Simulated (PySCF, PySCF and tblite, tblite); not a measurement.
# C₅H₉FSi: telling isomers apart by computed NMR

Can the signals of one isomer of C₅H₉FSi be assigned among several candidates?

Computed with tblite 0.8.0 (tight binding) and PySCF 2.14.0 (DFT, with response routines of our own); each step states its level. Atoms count from 0 throughout.

## (1) The starting structure

16 atoms, charge 0, multiplicity 1; geometry from: MMFF94s geometry. This is the first candidate.

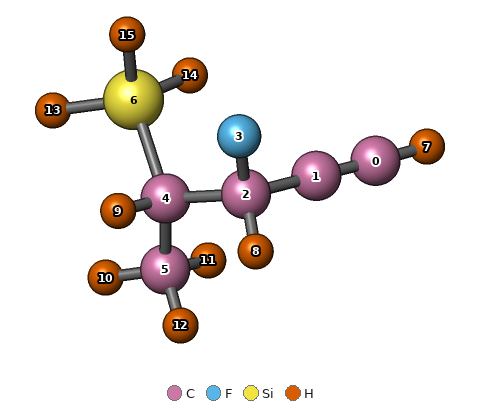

The starting geometry (carbon pink, fluorine blue, silicon yellow, hydrogen orange), atoms numbered.

## (2) GFN2-xTB relaxation, isomer A, conformer 1

What the job is given:

```
{"job": {"xc": "GFN2-xTB", "basis": "xTB", "kind": "relax"}, "charge": 0, "multiplicity": 1}
C      2.696800    -0.608500    -0.677100
C      1.730400    -0.656100     0.043600
C      0.582400    -0.734900     0.955700
F      0.908800    -0.118500     2.117400
C     -0.708900    -0.086200     0.413200
C     -1.233300    -0.839000    -0.830400
Si    -0.583900     1.790400     0.134800
H      3.543600    -0.546500    -1.313900
H      0.378800    -1.784900     1.195800
H     -1.472300    -0.193200     1.195600
H     -2.215900    -0.466200    -1.133700
H     -0.560800    -0.736200    -1.685900
H     -1.341500    -1.905600    -0.601700
H     -1.911700     2.297900    -0.281500
H      0.377800     2.108900    -0.943500
H     -0.198000     2.487500     1.400500
```

Started as:

```
$ OMP_NUM_THREADS=1 python ens_run.py task.json out
```

The driver reads the study from task.json and runs its stages one after another.

The log of the run:

```text
step      E/eV     max force
  0    -589.83696    1.142
  1    -589.87452    1.689
  2    -589.87581    1.965
  3    -589.90172    0.225
  4    -589.90612    0.280
  5    -589.91295    0.283
  6    -589.91556    0.153
  7    -589.91812    0.113
  8    -589.91971    0.136
  9    -589.92111    0.097
 10    -589.92223    0.084
 11    -589.92341    0.092
 12    -589.92452    0.098
 13    -589.92550    0.082
 14    -589.92636    0.069
 15    -589.92719    0.064
 16    -589.92793    0.066
 17    -589.92851    0.069
 18    -589.92902    0.064
 19    -589.92956    0.057
 20    -589.93017    0.067
 21    -589.93084    0.062
 22    -589.93154    0.066
 23    -589.93228    0.082
 24    -589.93301    0.070
 25    -589.93362    0.054
 26    -589.93407    0.050
 27    -589.93442    0.037
 28    -589.93442    0.037
 29    -589.93456    0.037
 30    -589.93458    0.203
 31    -589.93484    0.043
 32    -589.93491    0.035
 33    -589.93514    0.017
 34    -589.93528    0.025
 35    -589.93538    0.027
 36    -589.93547    0.025
 37    -589.93559    0.024
 38    -589.93572    0.025
 39    -589.93584    0.025
 40    -589.93594    0.020
 41    -589.93603    0.021
 42    -589.93609    0.019
 43    -589.93613    0.015
 44    -589.93617    0.013
 45    -589.93621    0.014
 46    -589.93624    0.016
 47    -589.93627    0.014
 48    -589.93629    0.011
 49    -589.93632    0.012
 50    -589.93635    0.013
 51    -589.93638    0.013
 52    -589.93641    0.013
 53    -589.93646    0.015
 54    -589.93651    0.017
 55    -589.93656    0.013
 56    -589.93658    0.010
 57    -589.93659    0.009
 58    -589.93660    0.008
 59    -589.93661    0.008
 60    -589.93662    0.006
 61    -589.93662    0.005
 62    -589.93663    0.005
 63    -589.93663    0.007
 64    -589.93664    0.009
 65    -589.93665    0.006
 66    -589.93665    0.006
 67    -589.93666    0.006
 68    -589.93666    0.007
 69    -589.93667    0.007
 70    -589.93667    0.005
 71    -589.93667    0.005
 72    -589.93668    0.005
 73    -589.93668    0.003
```

Relaxing gained 0.100 eV and moved the atoms by 0.09 Å on average (rms).

GFN2-xTB relaxation, isomer A, conformer 2:

What the job is given:

```
{"job": {"xc": "GFN2-xTB", "basis": "xTB", "kind": "relax"}, "charge": 0, "multiplicity": 1}
C      3.094800    -0.429500     0.825900
C      1.886200    -0.543700     0.798500
C      0.436400    -0.705400     0.794600
F     -0.064600    -0.119200     1.915700
C     -0.222200    -0.039400    -0.427300
C     -0.089000     1.493100    -0.400500
Si    -2.025400    -0.593300    -0.636300
H      4.152000    -0.309700     0.855000
H      0.193300    -1.773900     0.843500
H      0.290200    -0.395200    -1.332300
H     -0.583600     1.921100     0.478400
H      0.963800     1.794700    -0.369400
H     -0.535400     1.953800    -1.277900
H     -2.569700    -0.059100    -1.906300
H     -2.860100    -0.106800     0.500400
H     -2.074300    -2.078600    -0.673600
```

The log of the run:

```text
step      E/eV     max force
  0    -589.81502    1.837
  1    -589.80687    4.278
  2    -589.88130    0.351
  3    -589.88712    0.231
  4    -589.89422    0.143
  5    -589.89691    0.135
  6    -589.89995    0.125
  7    -589.90163    0.119
  8    -589.90300    0.089
  9    -589.90385    0.065
 10    -589.90454    0.060
 11    -589.90516    0.066
 12    -589.90581    0.072
 13    -589.90651    0.078
 14    -589.90733    0.072
 15    -589.90823    0.077
 16    -589.90903    0.084
 17    -589.90958    0.058
 18    -589.90992    0.045
 19    -589.91023    0.043
 20    -589.91060    0.061
 21    -589.91105    0.066
 22    -589.91154    0.064
 23    -589.91204    0.057
 24    -589.91252    0.048
 25    -589.91297    0.053
 26    -589.91340    0.044
 27    -589.91385    0.055
 28    -589.91435    0.050
 29    -589.91494    0.064
 30    -589.91559    0.082
 31    -589.91627    0.076
 32    -589.91689    0.059
 33    -589.91740    0.065
 34    -589.91783    0.074
 35    -589.91827    0.071
 36    -589.91879    0.053
 37    -589.91940    0.063
 38    -589.91998    0.061
 39    -589.92046    0.054
 40    -589.92085    0.063
 41    -589.92117    0.070
 42    -589.92150    0.063
 43    -589.92183    0.045
 44    -589.92205    0.032
 45    -589.92205    0.032
 46    -589.92210    0.057
 47    -589.92219    0.034
 48    -589.92224    0.020
 49    -589.92234    0.045
 50    -589.92239    0.039
 51    -589.92246    0.023
 52    -589.92255    0.027
 53    -589.92269    0.056
 54    -589.92284    0.063
 55    -589.92298    0.039
 56    -589.92309    0.024
 57    -589.92320    0.030
 58    -589.92332    0.043
 59    -589.92343    0.029
 60    -589.92353    0.026
 61    -589.92363    0.029
 62    -589.92374    0.045
 63    -589.92384    0.034
 64    -589.92391    0.021
 65    -589.92398    0.024
 66    -589.92406    0.047
 67    -589.92417    0.052
 68    -589.92426    0.030
 69    -589.92431    0.016
 70    -589.92435    0.022
 71    -589.92439    0.034
 72    -589.92444    0.032
 73    -589.92448    0.021
 74    -589.92452    0.022
 75    -589.92457    0.024
 76    -589.92461    0.029
 77    -589.92466    0.019
 78    -589.92469    0.015
 79    -589.92472    0.017
 80    -589.92476    0.029
 81    -589.92482    0.029
 82    -589.92487    0.020
 83    -589.92492    0.018
 84    -589.92495    0.022
 85    -589.92498    0.022
 86    -589.92502    0.015
 87    -589.92505    0.014
 88    -589.92508    0.021
 89    -589.92511    0.026
 90    -589.92515    0.018
 91    -589.92518    0.013
 92    -589.92520    0.012
 93    -589.92521    0.019
 94    -589.92523    0.017
 95    -589.92526    0.011
 96    -589.92528    0.011
 97    -589.92530    0.019
 98    -589.92533    0.022
 99    -589.92536    0.015
100    -589.92538    0.015
101    -589.92541    0.015
102    -589.92543    0.021
103    -589.92546    0.020
104    -589.92549    0.013
105    -589.92551    0.013
106    -589.92552    0.014
107    -589.92554    0.010
108    -589.92555    0.010
109    -589.92556    0.021
110    -589.92557    0.023
111    -589.92558    0.007
112    -589.92559    0.012
113    -589.92560    0.009
114    -589.92560    0.006
115    -589.92561    0.009
116    -589.92562    0.009
117    -589.92562    0.005
118    -589.92562    0.003
```

The energy fell by 0.111 eV, and the atoms moved 0.20 Å (root mean square).

## (3) GFN2-xTB relaxation, isomer A, conformer 3

What the job is given:

```
{"job": {"xc": "GFN2-xTB", "basis": "xTB", "kind": "relax"}, "charge": 0, "multiplicity": 1}
C      2.807500    -0.927100     1.119800
C      1.735900    -0.984200     0.545700
C      0.453900    -1.079100    -0.134900
F     -0.127400    -2.240000     0.258000
C     -0.512700     0.073600     0.225500
C     -1.940300    -0.267700    -0.260400
Si     0.070000     1.755200    -0.459600
H      3.742400    -0.868400     1.629800
H      0.601200    -1.155700    -1.219900
H     -0.562300     0.170400     1.315400
H     -2.648300     0.524500     0.001800
H     -1.977600    -0.410300    -1.342700
H     -2.297900    -1.188200     0.222500
H     -0.934800     2.794500    -0.142000
H      0.217400     1.667100    -1.927800
H      1.365400     2.144400     0.157500
```

The log of the run:

```text
step      E/eV     max force
  0    -589.79734    2.229
  1    -589.76433    5.129
  2    -589.86592    0.400
  3    -589.87260    0.252
  4    -589.88377    0.162
  5    -589.88645    0.153
  6    -589.89088    0.161
  7    -589.89264    0.152
  8    -589.89419    0.095
  9    -589.89507    0.070
 10    -589.89593    0.072
 11    -589.89669    0.085
 12    -589.89754    0.087
 13    -589.89845    0.075
 14    -589.89933    0.063
 15    -589.89994    0.051
 16    -589.90032    0.038
 17    -589.90032    0.038
 18    -589.90048    0.036
 19    -589.90086    0.097
 20    -589.90082    0.206
 21    -589.90110    0.039
 22    -589.90132    0.055
 23    -589.90170    0.134
 24    -589.90201    0.119
 25    -589.90231    0.046
 26    -589.90261    0.070
 27    -589.90301    0.130
 28    -589.90348    0.137
 29    -589.90396    0.091
 30    -589.90440    0.052
 31    -589.90482    0.110
 32    -589.90528    0.138
 33    -589.90581    0.109
 34    -589.90643    0.059
 35    -589.90707    0.055
 36    -589.90756    0.089
 37    -589.90791    0.075
 38    -589.90826    0.048
 39    -589.90866    0.049
 40    -589.90900    0.072
 41    -589.90923    0.060
 42    -589.90939    0.030
 43    -589.90953    0.034
 44    -589.90966    0.055
 45    -589.90976    0.047
 46    -589.90982    0.021
 47    -589.90987    0.019
 48    -589.90994    0.043
 49    -589.91003    0.064
 50    -589.91014    0.060
 51    -589.91025    0.034
 52    -589.91036    0.036
 53    -589.91049    0.066
 54    -589.91066    0.082
 55    -589.91080    0.062
 56    -589.91088    0.022
 57    -589.91091    0.014
 58    -589.91093    0.025
 59    -589.91097    0.031
 60    -589.91100    0.025
 61    -589.91104    0.017
 62    -589.91108    0.022
 63    -589.91114    0.033
 64    -589.91123    0.042
 65    -589.91134    0.039
 66    -589.91145    0.027
 67    -589.91155    0.028
 68    -589.91166    0.041
 69    -589.91177    0.047
 70    -589.91186    0.031
 71    -589.91190    0.011
 72    -589.91192    0.009
 73    -589.91193    0.015
 74    -589.91195    0.018
 75    -589.91197    0.014
 76    -589.91198    0.010
 77    -589.91199    0.010
 78    -589.91201    0.013
 79    -589.91202    0.017
 80    -589.91204    0.012
 81    -589.91205    0.009
 82    -589.91206    0.011
 83    -589.91207    0.007
 84    -589.91208    0.039
 85    -589.91209    0.011
 86    -589.91211    0.013
 87    -589.91212    0.022
 88    -589.91213    0.022
 89    -589.91216    0.014
 90    -589.91219    0.015
 91    -589.91223    0.028
 92    -589.91229    0.036
 93    -589.91236    0.034
 94    -589.91243    0.020
 95    -589.91249    0.013
 96    -589.91251    0.011
 97    -589.91252    0.011
 98    -589.91254    0.007
 99    -589.91255    0.008
100    -589.91256    0.009
101    -589.91258    0.009
102    -589.91259    0.008
103    -589.91260    0.009
104    -589.91262    0.010
105    -589.91264    0.009
106    -589.91265    0.009
107    -589.91265    0.007
108    -589.91266    0.008
109    -589.91268    0.010
110    -589.91269    0.009
111    -589.91270    0.006
112    -589.91270    0.007
113    -589.91271    0.008
114    -589.91272    0.014
115    -589.91274    0.021
116    -589.91277    0.023
117    -589.91280    0.016
118    -589.91281    0.010
119    -589.91283    0.010
120    -589.91284    0.009
121    -589.91285    0.008
122    -589.91286    0.007
123    -589.91287    0.007
124    -589.91288    0.008
125    -589.91288    0.005
126    -589.91288    0.004
```

The energy fell by 0.116 eV, and the atoms moved 0.18 Å (root mean square).

## (4) Shieldings, isomer A, conformer 1: PBE0/pcSseg-1 in water

What the job is given:

```
{"job": {"xc": "PBE0", "basis": "pcSseg-1", "solvent": "water", "kind": "nmr", "pop": true}, "charge": 0, "multiplicity": 1}
C      2.576860    -0.536803    -0.707022
C      1.647693    -0.625723     0.041868
C      0.540222    -0.722463     0.975251
F      0.884738    -0.089065     2.164324
C     -0.744682    -0.096978     0.429706
C     -1.187905    -0.839713    -0.826227
Si    -0.541414     1.784397     0.130154
H      3.382791    -0.466568    -1.375219
H      0.384602    -1.780818     1.241756
H     -1.506846    -0.242359     1.203681
H     -2.129662    -0.435121    -1.189223
H     -0.443664    -0.738403    -1.613907
H     -1.327332    -1.902744    -0.626255
H     -1.858680     2.278765    -0.280165
H      0.429348     1.989604    -0.944935
H     -0.113669     2.432934     1.364801
```

The log of the run:

```text
coarse grid: 13720 points
cycle   1  E = -584.5866780604  dE =  6.515e-01  |g| = 5.678e-01  |ddm| = 3.603e+00
cycle   2  E = -584.5631373166  dE =  2.354e-02  |g| = 7.052e-01  |ddm| = 9.852e-01
cycle   3  E = -584.6483937034  dE = -8.526e-02  |g| = 9.194e-02  |ddm| = 5.403e-01
cycle   4  E = -584.6496442511  dE = -1.251e-03  |g| = 4.948e-02  |ddm| = 9.690e-02
cycle   5  E = -584.6501894945  dE = -5.452e-04  |g| = 1.462e-02  |ddm| = 4.023e-02
cycle   6  E = -584.6502355369  dE = -4.604e-05  |g| = 3.568e-03  |ddm| = 1.324e-02
cycle   7  E = -584.6502382280  dE = -2.691e-06  |g| = 8.855e-04  |ddm| = 3.410e-03
final grid: 127920 points
cycle   8  E = -584.7002798019  dE = -3.920e-05  |g| = 8.010e-03  |ddm| = 5.541e-02
cycle   9  E = -584.7002700253  dE =  9.777e-06  |g| = 1.079e-02  |ddm| = 1.706e-02
cycle  10  E = -584.7002947298  dE = -2.470e-05  |g| = 1.235e-03  |ddm| = 9.173e-03
cycle  11  E = -584.7002949847  dE = -2.548e-07  |g| = 4.333e-04  |ddm| = 1.121e-03
cycle  12  E = -584.7002950230  dE = -3.830e-08  |g| = 1.727e-04  |ddm| = 3.846e-04
cycle  13  E = -584.7002950296  dE = -6.589e-09  |g| = 3.197e-05  |ddm| = 1.397e-04
cycle  14  E = -584.7002950298  dE = -2.085e-10  |g| = 9.019e-06  |ddm| = 3.338e-05
converged SCF energy = -584.7002950298

GIAO shielding tensors (ppm)
atom      isotropic    diamagn.    paramagn.     s11        s22        s33       span
  0 C       97.641     256.456    -158.816     28.240     34.914    229.768    201.528
  1 C      102.366     267.400    -165.034      2.192      7.438    297.469    295.277
  2 C       96.914     239.987    -143.073     56.832     85.195    148.714     91.882
  3 F      369.163     473.876    -104.714    329.796    382.992    394.701     64.905
  4 C      160.609     251.131     -90.523    139.481    166.512    175.833     36.351
  5 C      172.358     247.849     -75.491    163.211    165.187    188.676     25.465
  6 Si     420.765     879.911    -459.146    396.671    402.965    462.659     65.988
  7 H       28.973      33.964      -4.991     23.969     24.472     38.479     14.510
  8 H       25.863      27.516      -1.653     23.323     24.965     29.302      5.979
  9 H       29.695      31.340      -1.645     25.997     27.689     35.399      9.402
 10 H       30.335      29.498       0.837     25.387     28.109     37.509     12.121
 11 H       30.588      30.682      -0.094     26.367     29.982     35.415      9.048
 12 H       30.422      29.341       1.081     25.835     27.426     38.006     12.171
 13 H       28.130      29.372      -1.242     24.670     26.038     33.683      9.013
 14 H       27.722      29.640      -1.918     24.026     27.402     31.738      7.712
 15 H       27.796      29.302      -1.506     23.823     26.410     33.156      9.333
```

Wall time 26 s (1 thread of Arm Neoverse V1, shared host); peak memory 1 GiB.

This run: HOMO -8.08 eV, LUMO 0.22 eV; dipole 2.55 D.

## (5) Shieldings, isomer A, conformer 2: PBE0/pcSseg-1 in water

What the job is given:

```
{"job": {"xc": "PBE0", "basis": "pcSseg-1", "solvent": "water", "kind": "nmr", "pop": false}, "charge": 0, "multiplicity": 1}
C      3.012088    -0.208867     0.916506
C      1.850898    -0.482202     0.820243
C      0.434961    -0.784627     0.708625
F     -0.216401    -0.391539     1.872801
C     -0.219346    -0.101891    -0.494947
C      0.007907     1.407490    -0.448256
Si    -2.086316    -0.524892    -0.561195
H      4.034094     0.015744     0.992677
H      0.301233    -1.875609     0.653053
H      0.280407    -0.503498    -1.383265
H     -0.408771     1.822531     0.467098
H      1.071288     1.643350    -0.475948
H     -0.475276     1.889796    -1.295108
H     -2.616462     0.057471    -1.795139
H     -2.761091     0.030370     0.606964
H     -2.216812    -1.984682    -0.595518
```

The log of the run:

```text
coarse grid: 13720 points
cycle   1  E = -584.5854231983  dE =  6.495e-01  |g| = 5.709e-01  |ddm| = 3.636e+00
cycle   2  E = -584.5606095305  dE =  2.481e-02  |g| = 7.121e-01  |ddm| = 9.400e-01
cycle   3  E = -584.6484157985  dE = -8.781e-02  |g| = 9.216e-02  |ddm| = 5.044e-01
cycle   4  E = -584.6496959922  dE = -1.280e-03  |g| = 4.737e-02  |ddm| = 9.508e-02
cycle   5  E = -584.6501874210  dE = -4.914e-04  |g| = 1.501e-02  |ddm| = 3.917e-02
cycle   6  E = -584.6502361752  dE = -4.875e-05  |g| = 3.668e-03  |ddm| = 1.351e-02
cycle   7  E = -584.6502390472  dE = -2.872e-06  |g| = 8.179e-04  |ddm| = 3.274e-03
final grid: 127920 points
cycle   8  E = -584.7004848440  dE = -3.939e-05  |g| = 7.918e-03  |ddm| = 4.401e-02
cycle   9  E = -584.7004763612  dE =  8.483e-06  |g| = 1.049e-02  |ddm| = 1.587e-02
cycle  10  E = -584.7004994185  dE = -2.306e-05  |g| = 1.066e-03  |ddm| = 8.446e-03
cycle  11  E = -584.7004996021  dE = -1.836e-07  |g| = 3.819e-04  |ddm| = 9.437e-04
cycle  12  E = -584.7004996288  dE = -2.671e-08  |g| = 1.684e-04  |ddm| = 3.295e-04
cycle  13  E = -584.7004996353  dE = -6.512e-09  |g| = 3.500e-05  |ddm| = 1.356e-04
cycle  14  E = -584.7004996356  dE = -2.533e-10  |g| = 8.699e-06  |ddm| = 3.546e-05
converged SCF energy = -584.7004996356

GIAO shielding tensors (ppm)
atom      isotropic    diamagn.    paramagn.     s11        s22        s33       span
  0 C       99.253     256.286    -157.032     33.357     34.389    230.015    196.659
  1 C      101.457     258.485    -157.029     -0.332      5.895    298.807    299.139
  2 C       99.122     245.427    -146.306     65.090     89.858    142.416     77.326
  3 F      392.751     476.689     -83.938    338.132    394.665    445.455    107.322
  4 C      159.075     252.292     -93.217    141.515    159.400    176.310     34.795
  5 C      175.137     248.016     -72.879    164.198    172.428    188.787     24.589
  6 Si     413.238     879.934    -466.696    382.154    394.807    462.754     80.600
  7 H       28.963      33.541      -4.579     23.934     24.406     38.548     14.614
  8 H       25.936      28.151      -2.216     23.099     25.203     29.505      6.406
  9 H       30.238      31.840      -1.602     26.917     27.719     36.079      9.162
 10 H       30.548      30.815      -0.267     26.748     28.841     36.055      9.307
 11 H       29.749      30.287      -0.539     24.253     28.998     35.995     11.742
 12 H       30.519      30.083       0.436     25.339     28.703     37.514     12.175
 13 H       27.933      28.936      -1.003     24.382     26.034     33.383      9.001
 14 H       27.943      29.137      -1.194     24.392     26.924     32.513      8.122
 15 H       27.750      28.824      -1.073     24.210     25.663     33.379      9.169
```

It took 23 s on 1 thread of Arm Neoverse V1, shared host; peak memory 1.1 GiB.

This run: HOMO -8.16 eV, LUMO 0.28 eV; dipole 2.40 D.

[end of part 1 of 4]
